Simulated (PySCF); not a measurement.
AlCl2Me (CH3AlCl2).

Level of theory: PBE0/def2-SVP (PySCF), at a geometry from GFN2-xTB. No frequency check shows the geometry to be a minimum. GFN2-xTB bond lengths at metals and heavier atoms can be off by up to 0.1 Å and shapes distorted, which carries into these values.

Coordinates in Å:

```
Al1     -0.0005   -0.2982   -0.0060
Cl2     -1.7367    0.7647    0.0015
Cl3      1.7478    0.7452    0.0015
C4      -0.0183   -2.2865   -0.0007
H5      -0.1140   -2.6811    1.0145
H6       0.9015   -2.7024   -0.4150
H7      -0.8603   -2.6872   -0.5683
```

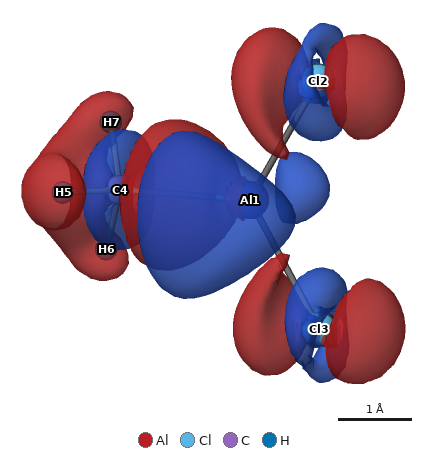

Dual descriptor f⁺ − f⁻ at ±0.02 e/Å³ (blue positive, red negative).

Question: Which atoms come out as electrophilic, and which as nucleophilic?

Answer: Electrophilic (positive): Al1 (+0.32). Nucleophilic (negative): C4 (−0.13) and Cl2 (−0.08). f⁻ (Hirshfeld-condensed) is largest on Cl2 (0.22), Cl3 (0.22) and C4 (0.19); the vertical ionisation energy is 10.81 eV. f⁺ (Hirshfeld-condensed) is largest on Al1 (0.46); the vertical electron affinity is −1.42 eV (the stability of the anion's solution wasn't checked; negative, but this basis has no diffuse functions, so it doesn't show that the anion is unbound).

Cost of the run: 2.8 min on 1 thread of Arm Neoverse V1, with other jobs on the host, peak memory 0.47 GiB.
